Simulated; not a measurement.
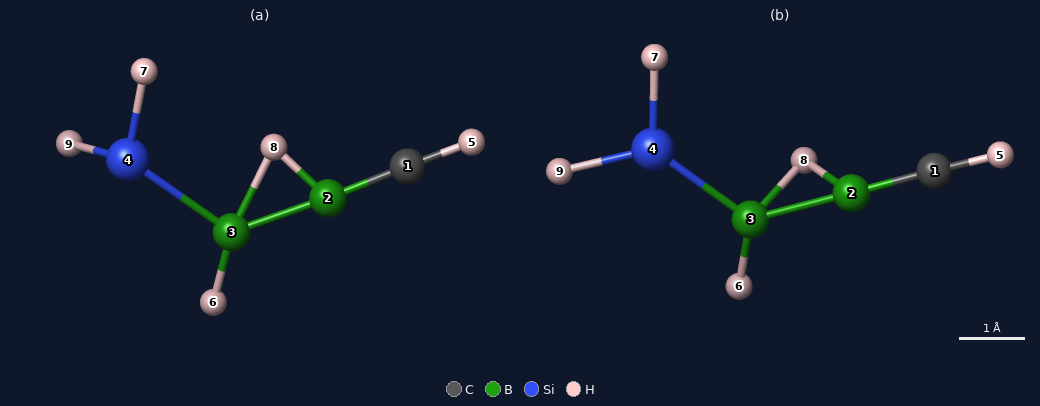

The structure of CH$_{5}$B$_{2}$Si (charge −1) before (left) and after (right) a relaxation, at one scale.

Style: ball-and-stick. Shown at a tilt.



Computed with an electronic-structure code, RKS PBE-D4/def2-SVPD.

Input file:
```yaml
crystal:
  periodic: [false, false, false]
  atoms:
    - {symbol: C, position_ang: [-1.699071, 1.868521, -1.138710]}
    - {symbol: B, position_ang: [-0.907942, 0.797356, -0.987815]}
    - {symbol: B, position_ang: [0.044984, -0.462065, -0.743751]}
    - {symbol: Si, position_ang: [0.926794, -0.801317, 1.028722]}
    - {symbol: H, position_ang: [-2.334431, 2.720777, -1.276231]}
    - {symbol: H, position_ang: [0.309605, -1.295916, -1.580832]}
    - {symbol: H, position_ang: [0.657068, 0.181302, 2.126033]}
    - {symbol: H, position_ang: [-0.687614, 0.510453, 0.103808]}
    - {symbol: H, position_ang: [0.571331, -2.139883, 1.626997]}
basis:
  gaussian: {orbitals: def2-SVPD}
total_charge: -1
hamiltonian: {xc: pbe, dispersion: d4}
relax: {f_tol: 0.03, max_steps: 250}
```

Command:
```bash
dft run in.yaml --threads 2 --pin off --events-out ev --progress --plain --max-ram 4352MiB
```

### What changed between the two?

The largest move after the best rigid fit is that of H9, 0.96 Å. By element the largest moves are H 0.96 Å, C 0.27 Å, Si 0.22 Å, B 0.21 Å. Among the contacts that change: B2–H8 1.150 → 1.379 Å, B3–H8 1.484 → 1.364 Å, B3–Si4 2.009 → 1.895 Å, B2–B3 1.598 → 1.679 Å. Among the angles between lasting bonds that change: H6–B3–H8 162.6° → 115.8°, Si4–B3–H8 79.8° → 100.7°, B3–Si4–H9 113.4° → 126.1°. The energy falls by 109.2 kJ/mol in 12 accepted moves (13 points after the start). Largest force component: 3.5 eV/Å at the start, 0.0095 eV/Å at the end. The line search rejected the trial step at point 7 of the run, counted from 0. The run took 28 s on 2 threads of Intel Xeon Platinum 8488C, on a shared host.
